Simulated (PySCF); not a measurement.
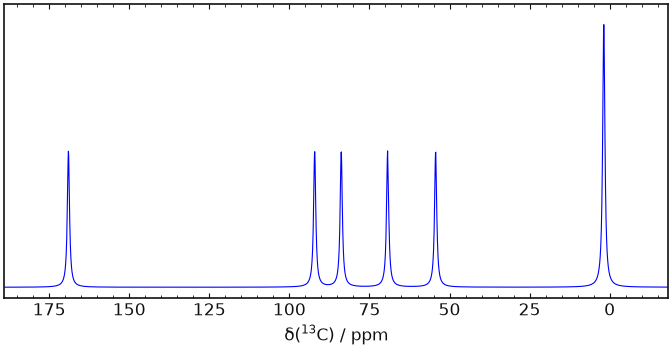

GIAO shifts, PBE0/pcSseg-1 (IEF-PCM benzene) in PySCF 2.14.0, at a PBE0-D3(BJ)/def2-SVP geometry (no frequency check), against TMS for ¹³C computed at the same level. fully decoupled, line heights follow the number of nuclei, widths are arbitrary (no quadrupolar broadening); values of one conformer, averaged over methyl-type rotors and exact or near symmetry; other conformers aren't averaged in.

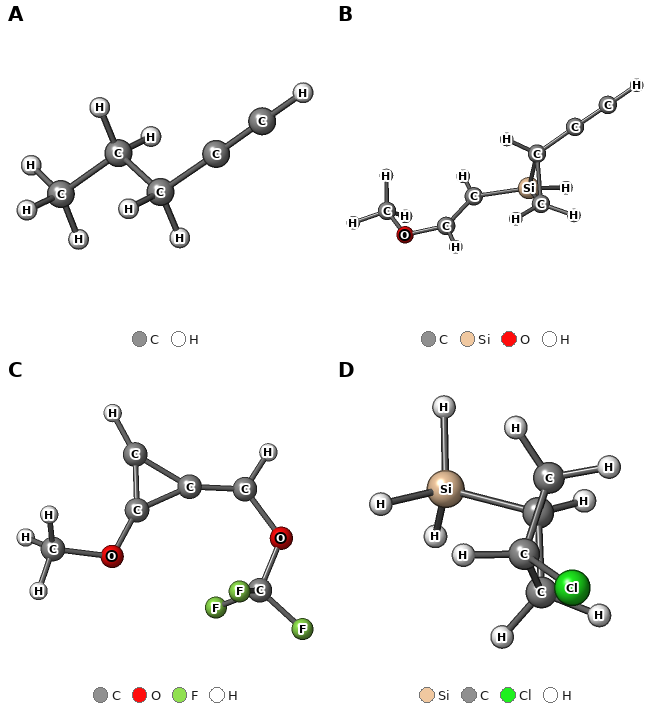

Which molecule was computed? Choose among the lettered structures.

Answer. Structure B, C₇H₁₀OSi, SMILES C#C[C@@H]1C[Si@H]1/C=C/OC. Its ¹³C signals: 169.0 (1 C), 92.1 (1 C), 83.8 (1 C), 69.3 (1 C), 54.3 (1 C), 1.9 (1 C), 1.8 (1 C) ppm.

Cost: 4 timed runs behind this (PBE0/pcSseg-1 NMR shielding; inputs of 13 to 19 atoms) took 28 s to 1.9 min of wall time each, on one thread (processor not recorded).
